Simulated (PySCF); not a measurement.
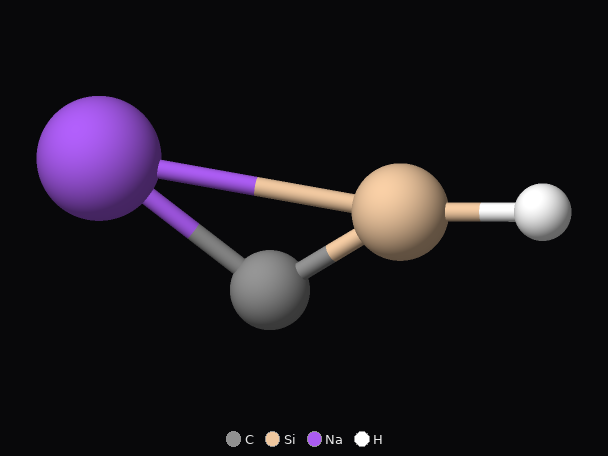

Simulated data, not a measurement (program: PySCF).

A ball-and-stick model of a molecule. Every bond is drawn as one stick, whatever its order.

What does the picture show?

The molecule is CHNaSi. This geometry has Cs symmetry. All atoms lie on one plane. Coordination, clear cases only: 1 Si T-shaped.

The PySCF run behind this (4 atoms in its input) needed 29 s of wall time on 2 threads of Arm Neoverse V1. The host was shared, so the time is rough.
